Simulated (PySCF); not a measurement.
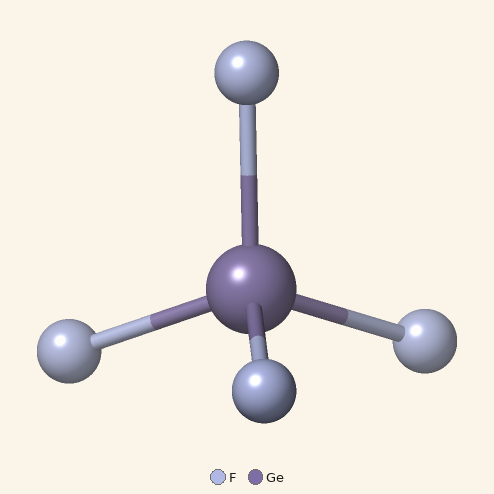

Every bond is drawn as one stick, whatever its order.

Computed geometry: PBE0-D3(BJ)/def2-SVP optimisation. No frequency run is at hand to confirm it as a minimum.

What does the picture show?

The molecule is GeF₄. SMILES: `[F][Ge]([F])([F])[F]`. The point group is Td. Coordination: 1 Ge tetrahedral.

More results for the same structure follow; atom numbers are the same in all pictures, views and colours differ.

Shape

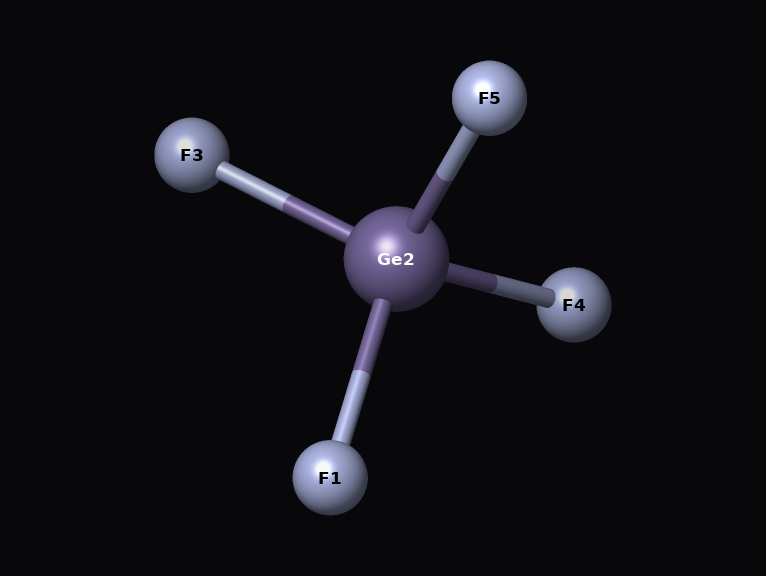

Atoms carry their numbers in the input. No frequency run is at hand to confirm it as a minimum.

Which atoms are bonded, and how long are the bonds?

```
  bond  length (Å)
F1–Ge2       1.698
Ge2–F3       1.698
Ge2–F4       1.698
Ge2–F5       1.698
```

Charges

The questions are on Mulliken charges. No frequency run is at hand to confirm it as a minimum. Level of theory: PBE0/pcSseg-1 in dimethylsulfoxide (IEF-PCM) (PySCF 2.14.0).

List the Mulliken charges.

| atom | value (e) |
| --- | --- |
| F1 | −0.45 |
| Ge2 | 1.80 |
| F3 | −0.45 |
| F4 | −0.45 |
| F5 | −0.45 |

NMR shielding

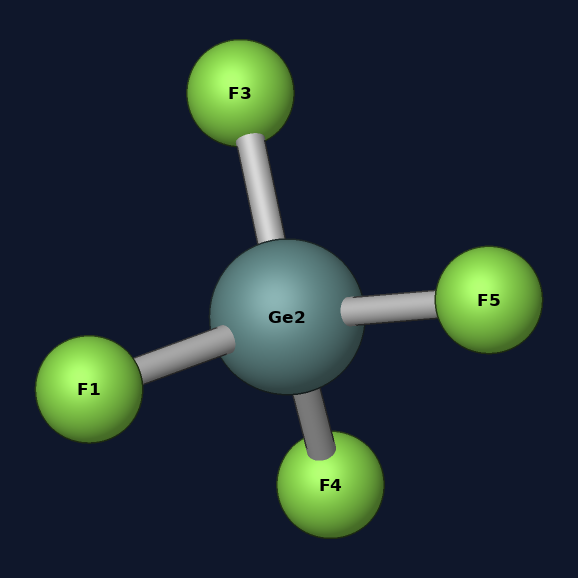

No frequency run is at hand to confirm it as a minimum. Level of theory: GIAO PBE0/pcSseg-1 NMR shielding, non-relativistic, IEF-PCM dimethylsulfoxide (PySCF 2.14.0). Principal shieldings σ11 ≤ σ22 ≤ σ33, span Ω = σ33 − σ11, skew κ = 3(σiso − σ22)/Ω.

Give the shielding tensors of the F atoms.

| atom | σ11 | σ22 | σ33 | σiso | Ω | κ |
| --- | --- | --- | --- | --- | --- | --- |
| F1, F3, F4… | 296.1 | 296.1 | 430.4 | 340.9 | 134.3 | 1.00 |

Shieldings and span in ppm.

Electronic properties

No frequency run is at hand to confirm it as a minimum. Level of theory: CAM-B3LYP/def2-SVPD in dimethylsulfoxide (IEF-PCM) (PySCF 2.14.0). Excitations: vertical, linear response.

Predict the main results.

- HOMO energy (Kohn–Sham orbital): −14.34 eV
- LUMO energy (Kohn–Sham orbital): −1.10 eV
- HOMO–LUMO gap: 13.25 eV
- mean static polarisability: 31.6 bohr³
- lowest vertical singlet excitation: 8.99 eV
- its oscillator strength: 0.000
- brightest of the 6 lowest singlets: 9.69 eV
- its oscillator strength: 0.18

Mulliken values depend strongly on the basis set and can even reverse the polarity of a bond.

Wall time of the runs with 5 atoms in the input: PBE0/pcSseg-1 NMR shielding, 8.9 s; TDDFT CAM-B3LYP/def2-SVPD, 12 s; PBE0-D3(BJ)/def2-SVP geometry optimisation, 17 s. They ran on one thread (processor not recorded). This isn't a like-for-like benchmark.
